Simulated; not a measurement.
**Run report: LaAg2Si2, geometry relaxation (part 1 of 2)**

System: LaAg2Si2 (5 atoms in the cell).
Method: DFT, PBEsol, plane waves, PAW, no spin polarisation.

The structure was built on a prototype by a generator; it need not be a known phase. Figures and captions count atoms from 1; the log counts them from 0 in places.

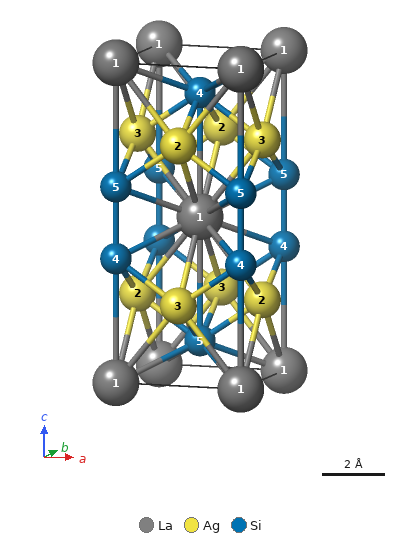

**Figure 1.** The starting structure (ball-and-stick view of the cell 2 times as large as that of the calculation, set on its symmetry axes, seen slightly off an axis; atoms are numbered from 1 in the order of the input). An atom can appear more than once, as a periodic image.

Input
```yaml
crystal:
  lattice:
    - [-2.1376865853, 2.1376865853, 5.2346067234]
    - [2.1376865853, -2.1376865853, 5.2346067234]
    - [2.1376865853, 2.1376865853, -5.2346067234]
  atoms:
    - { symbol: La, position: [0.0, 0.0, 0.0] }
    - { symbol: Ag, position: [0.75, 0.25, 0.5] }
    - { symbol: Ag, position: [0.25, 0.75, 0.5] }
    - { symbol: Si, position: [0.3876844833, 0.3876844833, 0.0] }
    - { symbol: Si, position: [0.6123155167, 0.6123155167, 0.0] }
basis:
  ecutwfc: 420
  ecutrho_ratio: 9
kpoints:
  mp_grid: { grid: [10, 10, 10] }
hamiltonian:
  xc: pbesol
scf:
  occupations: { method: gaussian, width: 0.05 }
output:
  forces: true
  eigenvalues: true
  stress: true
relax:
  adjacent_minimum: "off"
  f_tol: 0.005
  max_steps: 80
  cell: { stress_tol: 0.05 }
```

Launched with:
```bash
dft run input.yaml --threads 8 --pin off --max-ram 14336MiB --backend cpu --events-out ev --progress --plain --runs-dir out
```

Log
```
Engine: dft, aarch64-unknown-linux-gnu
Pseudopotentials: kind: paw
Pseudopotential: La, paw, valence charge 11, recommended cutoff 420 eV (normal), La.paw
Pseudopotential: Ag, paw, valence charge 19, recommended cutoff 420 eV (normal), Ag.paw
Pseudopotential: Si, paw, valence charge 4, recommended cutoff 420 eV (normal), Si.paw
Functional definition: PBEsol
  exchange = pbesol_x
  correlation = pbesol_c
Crystal: 5 atoms, lattice volume = 95.682 Å³
Basis set: ecut = 420 eV, 1897 PW (Γ), exchange–correlation on 128×128×128 points (8 copies of the dense FFT grid, shifted against one another)
Bands: 35, of which v1, the nominal top of the filled ones, is band 29 counted from 1 (28 counted from 0)
Symmetry: 16 space group operations
Space group: I4/mmm (ITA 139), of the structure as read, at distance tolerance 4.6e-5 Å
k-points: 102 of 1000
Non-local potential: La, projectors of the file, l = 0: 3, l = 1: 2, l = 2: 2, l = 3: 3
Non-local potential: Ag, projectors of the file, l = 0: 3, l = 1: 2, l = 2: 2, l = 3: 1
Non-local potential: Si, projectors of the file, l = 0: 2, l = 1: 2, l = 2: 2
PAW form: soft (Blöchl's): semilocal exchange-correlation on the pseudo side does not see the compensation charge
PAW frozen core: La, regenerated for the run's functional, and the local potential with it (the file was generated under x = pbe(κ = 0.804, μ = 0.2195149727645171), c = pbe(β = 0.06672455060314922))
PAW frozen core: Ag, regenerated for the run's functional, and the local potential with it (the file was generated under x = pbe(κ = 0.804, μ = 0.2195149727645171), c = pbe(β = 0.06672455060314922))
PAW frozen core: Si, regenerated for the run's functional, and the local potential with it (the file was generated under x = pbe(κ = 0.804, μ = 0.2195149727645171), c = pbe(β = 0.06672455060314922))
PAW one-centre angular grid: La, 590 points (default); XC on 64 Gauss nodes
PAW one-centre angular grid: Ag, 590 points (default); XC on 64 Gauss nodes
PAW one-centre angular grid: Si, 110 points (default); XC on 64 Gauss nodes
Initial density: superposition of atomic densities (neutral atoms: chi_scale 0, normalization atom), corrected by the library's trained network
Initial wavefunctions: pseudopotential atomic-orbital guess
Functional: x = pbesol(κ = 0.804, μ = 0.12345679012345678), c = pbesol(β = 0.046)
SCF iter   1: F=—  HF=-22451.442015 eV  |F-HF|=—  |Δ(HF+E_count)|=         —  Δρ=5.88e-3  dr2=3.49e-2  ethr=1.77e-3  ⟨swp⟩=6.2  Hψ=14009  notcnv=0
preconditioner: auto → Kerker (q_TF=auto, 2.503 Å⁻¹)  [metal: Δε(μ)=0.033 eV  Ē_g=8.418 eV  σ=0.050 eV  W_gap=0.33  n_scr=32 (ndim 8)  ℏωp=23.7 eV  f_vac=0.000  D(μ)=1.14/eV (n_scr^D=2)]
SCF iter   2: F=—  HF=-22451.435465 eV  |F-HF|=—  |Δ(HF+E_count)|=   6.55e-3  Δρ=1.92e-3  dr2=6.45e-3  ethr=6.12e-5  ⟨swp⟩=2.3  Hψ=6621  notcnv=0  defer=193
SCF iter   3: F=—  HF=-22451.434226 eV  |F-HF|=—  |Δ(HF+E_count)|=   1.24e-3  Δρ=9.84e-4  dr2=2.14e-3  ethr=1.13e-5  ⟨swp⟩=1.8  Hψ=4051  notcnv=0  defer=193
SCF iter   4: F=—  HF=-22451.433654 eV  |F-HF|=—  |Δ(HF+E_count)|=   5.71e-4  Δρ=1.78e-4  dr2=5.10e-5  ethr=3.76e-6  ⟨swp⟩=2.1  Hψ=5164  notcnv=0  defer=193
SCF iter   5: F=—  HF=-22451.433695 eV  |F-HF|=—  |Δ(HF+E_count)|=   4.07e-5  Δρ=7.65e-5  dr2=6.15e-6  ethr=8.95e-8  ⟨swp⟩=2.0  Hψ=5920  notcnv=0  defer=193
SCF iter   6: F=—  HF=-22451.433694 eV  |F-HF|=—  |Δ(HF+E_count)|=   1.37e-6  Δρ=2.58e-5  dr2=6.49e-7  ethr=1.08e-8  ⟨swp⟩=2.1  Hψ=5792  notcnv=0  defer=193
SCF iter   7: F=-22451.433694 eV  HF=-22451.433694 eV  |F-HF|=3.62e-8  |Δ(HF+E_count)|=   1.30e-7  Δρ=6.41e-6  dr2=5.45e-8  ethr=1.75e-10  ⟨swp⟩=9.4  Hψ=16673  notcnv=0
SCF 1 converged in 7 iterations: F = -22451.433694 eV  dr2 = 5.45e-8
  greatest PAW one-centre occupation: 1.001 electrons in one spin orbital (limit 2), on the Ag atom at site 2 (counted from 0), in its partial waves of l = 0
relax step   1: F+E_penalty+E_count = -22451.43369354 eV  Δ(F+E_penalty+E_count) = +0.000e0 eV  max|allowed force component| = 1.178e-1 eV/Å  Δτ_max = 0.0000 Å  P = -0.215 GPa  Ω = 95.682 Å³  (7 SCF iters, dr2 threshold 1.00e-7 eV, accepted)
Crystal: 5 atoms, lattice volume = 95.233 Å³
Basis set: ecut = 420 eV, 1873 PW (Γ), exchange–correlation on 128×128×128 points (8 copies of the dense FFT grid, shifted against one another)
Initial density: handed on by an earlier stage of this run
Initial wavefunctions: those handed on with the density
iter 1 solved again at ethr=5.62e-6 eV; its pass at ethr=3.10e-3 eV (dr2=3.21e-3 eV) is discarded
SCF iter   1: F=—  HF=-22451.436869 eV  |F-HF|=—  |Δ(HF+E_count)|=         —  Δρ=9.29e-4  dr2=3.21e-3  ethr=5.62e-6  ⟨swp⟩=1.5  Hψ=19619  notcnv=0
preconditioner: auto → Kerker (q_TF=auto, 2.505 Å⁻¹)  [metal: Δε(μ)=0.011 eV  Ē_g=8.460 eV  σ=0.050 eV  W_gap=0.12  n_scr=32 (ndim 8)  ℏωp=23.8 eV  f_vac=0.000  D(μ)=0.83/eV (n_scr^D=2)]
SCF iter   2: F=—  HF=-22451.436400 eV  |F-HF|=—  |Δ(HF+E_count)|=   4.68e-4  Δρ=5.32e-4  dr2=1.12e-3  ethr=5.62e-6  ⟨swp⟩=1.6  Hψ=3641  notcnv=0
SCF iter   3: F=—  HF=-22451.436138 eV  |F-HF|=—  |Δ(HF+E_count)|=   2.62e-4  Δρ=2.36e-4  dr2=1.92e-4  ethr=1.97e-6  ⟨swp⟩=2.0  Hψ=4029  notcnv=0
SCF iter   4: F=—  HF=-22451.436149 eV  |F-HF|=—  |Δ(HF+E_count)|=   1.10e-5  Δρ=6.74e-5  dr2=5.48e-6  ethr=3.37e-7  ⟨swp⟩=2.0  Hψ=5007  notcnv=0
SCF iter   5: F=—  HF=-22451.436148 eV  |F-HF|=—  |Δ(HF+E_count)|=   1.09e-6  Δρ=2.45e-5  dr2=6.54e-7  ethr=9.61e-9  ⟨swp⟩=2.0  Hψ=5310  notcnv=0
SCF iter   6: F=-22451.436148 eV  HF=-22451.436148 eV  |F-HF|=2.94e-9  |Δ(HF+E_count)|=   1.07e-7  Δρ=4.18e-6  dr2=2.11e-8  ethr=8.77e-10  ⟨swp⟩=6.4  Hψ=16040  notcnv=0
SCF 2 converged in 6 iterations: F = -22451.436148 eV  dr2 = 2.11e-8
relax step   2: F+E_penalty+E_count = -22451.43614781 eV  Δ(F+E_penalty+E_count) = -2.454e-3 eV  max|allowed force component| = 3.576e-2 eV/Å  Δτ_max = 0.0098 Å  P = +0.241 GPa  Ω = 95.233 Å³  energy of the carried Pulay correction = +8.137e-5 eV  (6 SCF iters, dr2 threshold 5.00e-7 eV, accepted)
Crystal: 5 atoms, lattice volume = 95.520 Å³
iter 1 solved again at ethr=1.07e-6 eV; its pass at ethr=3.10e-3 eV (dr2=6.12e-4 eV) is discarded
SCF iter   1: F=—  HF=-22451.436454 eV  |F-HF|=—  |Δ(HF+E_count)|=         —  Δρ=6.09e-4  dr2=7.59e-4  ethr=1.07e-6  ⟨swp⟩=2.3  Hψ=17774  notcnv=0
preconditioner: auto → Kerker (q_TF=auto, 2.503 Å⁻¹)  [metal: Δε(μ)=0.026 eV  Ē_g=8.480 eV  σ=0.050 eV  W_gap=0.28  n_scr=32 (ndim 8)  ℏωp=23.7 eV  f_vac=0.000  D(μ)=0.86/eV (n_scr^D=2)]
SCF iter   2: F=—  HF=-22451.436323 eV  |F-HF|=—  |Δ(HF+E_count)|=   1.31e-4  Δρ=2.05e-4  dr2=1.07e-4  ethr=1.07e-6  ⟨swp⟩=2.0  Hψ=5030  notcnv=0
SCF iter   3: F=—  HF=-22451.436334 eV  |F-HF|=—  |Δ(HF+E_count)|=   1.18e-5  Δρ=1.03e-4  dr2=3.28e-5  ethr=1.88e-7  ⟨swp⟩=1.9  Hψ=3798  notcnv=0
SCF iter   4: F=—  HF=-22451.436326 eV  |F-HF|=—  |Δ(HF+E_count)|=   8.41e-6  Δρ=2.60e-5  dr2=1.05e-6  ethr=5.76e-8  ⟨swp⟩=2.0  Hψ=5008  notcnv=0
SCF iter   5: F=-22451.436326 eV  HF=-22451.436326 eV  |F-HF|=9.49e-8  |Δ(HF+E_count)|=   2.87e-7  Δρ=1.11e-5  dr2=1.31e-7  ethr=3.97e-10  ⟨swp⟩=6.8  Hψ=16526  notcnv=0
SCF 3 converged in 5 iterations: F = -22451.436326 eV  dr2 = 1.31e-7
relax step   3: F+E_penalty+E_count = -22451.43632564 eV  Δ(F+E_penalty+E_count) = -1.778e-4 eV  max|allowed force component| = 4.841e-4 eV/Å  Δτ_max = 0.0016 Å  P = -0.077 GPa  Ω = 95.520 Å³  energy of the carried Pulay correction = +2.939e-5 eV  (5 SCF iters, dr2 threshold 2.26e-7 eV, accepted)
Crystal: 5 atoms, lattice volume = 95.451 Å³
iter 1 solved again at ethr=5.22e-8 eV; its pass at ethr=3.10e-3 eV (dr2=2.97e-5 eV) is discarded
SCF iter   1: F=—  HF=-22451.436325 eV  |F-HF|=—  |Δ(HF+E_count)|=         —  Δρ=1.40e-4  dr2=3.85e-5  ethr=5.22e-8  ⟨swp⟩=2.0  Hψ=18053  notcnv=0
preconditioner: auto → Kerker (q_TF=auto, 2.504 Å⁻¹)  [metal: Δε(μ)=0.026 eV  Ē_g=8.468 eV  σ=0.050 eV  W_gap=0.28  n_scr=32 (ndim 8)  ℏωp=23.7 eV  f_vac=0.000  D(μ)=0.85/eV (n_scr^D=2)]
SCF iter   2: F=—  HF=-22451.436324 eV  |F-HF|=—  |Δ(HF+E_count)|=   7.35e-7  Δρ=5.08e-5  dr2=4.92e-6  ethr=5.22e-8  ⟨swp⟩=2.0  Hψ=5064  notcnv=0
SCF iter   3: F=—  HF=-22451.436359 eV  |F-HF|=—  |Δ(HF+E_count)|=   3.51e-5  Δρ=2.42e-5  dr2=1.34e-6  ethr=8.63e-9  ⟨swp⟩=2.0  Hψ=4051  notcnv=0
SCF iter   4: F=—  HF=-22451.436359 eV  |F-HF|=—  |Δ(HF+E_count)|=   3.27e-7  Δρ=5.43e-6  dr2=3.20e-8  ethr=2.36e-9  ⟨swp⟩=2.0  Hψ=5017  notcnv=0
SCF iter   5: F=-22451.436359 eV  HF=-22451.436359 eV  |F-HF|=3.69e-9  |Δ(HF+E_count)|=   7.83e-9  Δρ=1.98e-6  dr2=4.61e-9  ethr=4.98e-11  ⟨swp⟩=4.3  Hψ=12804  notcnv=0
SCF 4 converged in 5 iterations: F = -22451.436359 eV  dr2 = 4.61e-9
relax step   4: F+E_penalty+E_count = -22451.43635858 eV  Δ(F+E_penalty+E_count) = -3.295e-5 eV  max|allowed force component| = 6.036e-4 eV/Å  Δτ_max = 0.0002 Å  P = +0.001 GPa  Ω = 95.451 Å³  energy of the carried Pulay correction = +4.183e-5 eV  (5 SCF iters, dr2 threshold 2.84e-8 eV, accepted)
Initial wavefunctions: pseudopotential atomic-orbital guess (no wavefunctions were taken with the density)
iter 1 solved again at ethr=3.54e-7 eV; its pass at ethr=3.10e-3 eV (dr2=2.02e-4 eV) is discarded
SCF iter   1: F=—  HF=-22451.436359 eV  |F-HF|=—  |Δ(HF+E_count)|=         —  Δρ=1.30e-5  dr2=1.92e-8  ethr=3.54e-7  ⟨swp⟩=3.0  Hψ=23878  notcnv=0
eigensolver tolerance schedule: the retry pair's looser diagonalisation over-reported the residual by 10538.20 of it (diagonalisation noise at an unbounded share of the residual, at the tolerance the schedule requests for it); recorded, not acted on — ethr = c·dr2/N_el stays at c = 1.0e-1
preconditioner: auto → Kerker (q_TF=auto, 2.504 Å⁻¹)  [metal: Δε(μ)=0.026 eV  Ē_g=8.471 eV  σ=0.050 eV  W_gap=0.27  n_scr=32 (ndim 8)  ℏωp=23.7 eV  f_vac=0.000  D(μ)=0.85/eV (n_scr^D=2)]
SCF iter   2: F=—  HF=-22451.436330 eV  |F-HF|=—  |Δ(HF+E_count)|=   2.91e-5  Δρ=6.64e-6  dr2=6.25e-9  ethr=3.36e-11  ⟨swp⟩=3.0  Hψ=8494  notcnv=0
SCF iter   3: F=—  HF=-22451.436330 eV  |F-HF|=—  |Δ(HF+E_count)|=   1.42e-8  Δρ=1.14e-6  dr2=9.74e-10  ethr=1.10e-11  ⟨swp⟩=2.0  Hψ=6113  notcnv=0
SCF iter   4: F=—  HF=-22451.436330 eV  |F-HF|=—  |Δ(HF+E_count)|=  2.26e-10  Δρ=3.17e-7  dr2=1.20e-10  ethr=1.71e-12  ⟨swp⟩=2.5  Hψ=6094  notcnv=0
SCF iter   5: F=-22451.436330 eV  HF=-22451.436330 eV  |F-HF|=4.73e-11  |Δ(HF+E_count)|=  7.28e-12  Δρ=1.95e-7  dr2=4.82e-11  ethr=1.00e-12  ⟨swp⟩=5.2  Hψ=13984  notcnv=0
SCF 5 converged in 5 iterations: F = -22451.436330 eV  dr2 = 4.82e-11
relax step   5: F+E_penalty+E_count = -22451.43632954 eV  Δ(F+E_penalty+E_count) = +2.905e-5 eV  max|allowed force component| = 5.529e-4 eV/Å  Δτ_max = 0.0000 Å  P = +0.001 GPa  Ω = 95.451 Å³  stress off target by 6.68e-3 GPa  SCF on the basis re-selected at this cell (its energy is not comparable with the rows above)  (5 SCF iters)
```

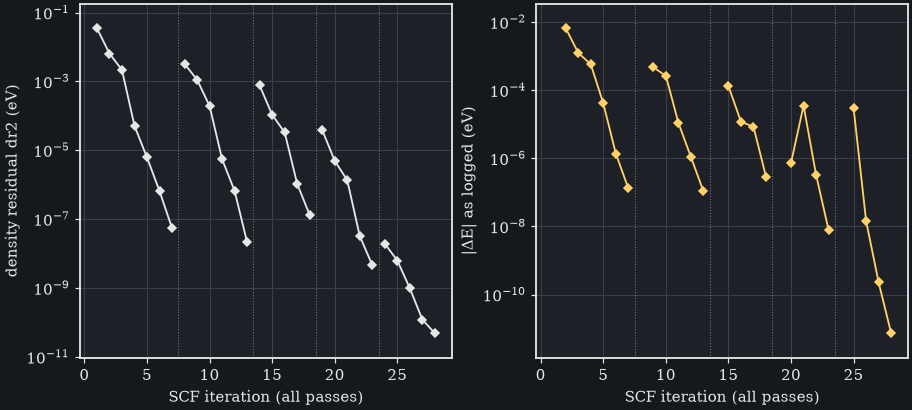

**Figure 2.** Convergence of the self-consistent field: density residual dr2 and size of the energy change against the SCF iteration. The dotted lines part the SCF passes of the relaxation: geometry steps, rejected trials and re-solves on a re-selected basis. The 5 passes take 5 to 7 iterations each, 28 in all.

Cost: the run behind this (5 atoms in its input) needed 17 s (wall time) on 8 threads of Arm Neoverse V1, with a peak memory of 0.9 GiB. The host was shared, and the program was a development build.
